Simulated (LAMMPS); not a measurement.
# From melt to solid: 69SiO₂–10CaO–10Na₂O–10BaO (mol %) glass

81 atoms are held at 4000 K as a melt and then, over the shaded 462.5 ps, cooled to 300 K at 8 K/ps at fixed volume, with the pair potential of Pedone and co-workers (2006) in LAMMPS; after 10 ps more at zero pressure the cell has 2.98 g/cm³. Dots are single snapshots, and so few atoms make the temperature jump about.

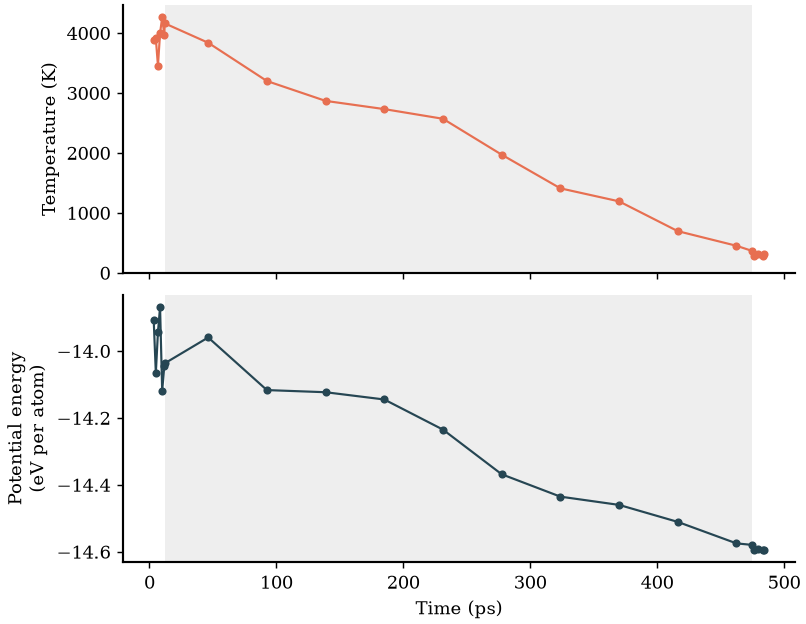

From the melt to the end the potential energy falls by 0.58 eV per atom. Atoms that swing about fixed places lose 3/2 k_B of it for each kelvin, 0.47 eV from the mean 3958 K of the melt to 301 K; the other 0.11 eV goes with the change of structure, and with the wider swings of a melt. 8 K/ps is 8 × 10¹² K/s, many orders of magnitude faster than glass is made in practice.

Values given without a source come from calculations.

The run (LAMMPS, preparing the cell, Ba3Na6Ca3Si20O49, 81 atoms) took 94 s on 1 thread of Arm Neoverse V1, shared host.
